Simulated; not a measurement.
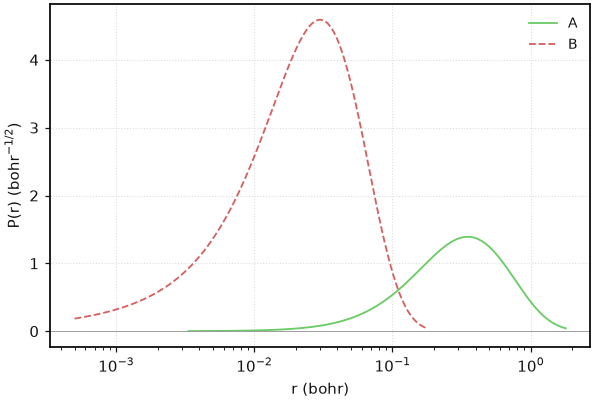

Two nuclei with the same 10 electrons, [Ne], were computed: Fm⁹⁰⁺; P⁵⁺. All numbers are computed, not measured: Dirac Kohn-Sham, LDA (Slater exchange, Perdew-Wang correlation), spin-unpolarised, spherical densities, point nucleus (the in-house radial solver).

The plot shows P(r) = r R(r) of the 2p1/2 orbital in both runs (large components where relativistic).

### Which curve belongs to which run?

A is P⁵⁺ (⟨r⟩ = 0.477 bohr, eigenvalue −200.5 eV); B is Fm⁹⁰⁺ (⟨r⟩ = 0.0389 bohr, eigenvalue −36.22 keV). The larger nuclear charge pulls the orbital in.

Of two timed runs behind this, the shorter took 0.03 s of wall time and the longer 0.04 s, on one thread (processor not recorded).
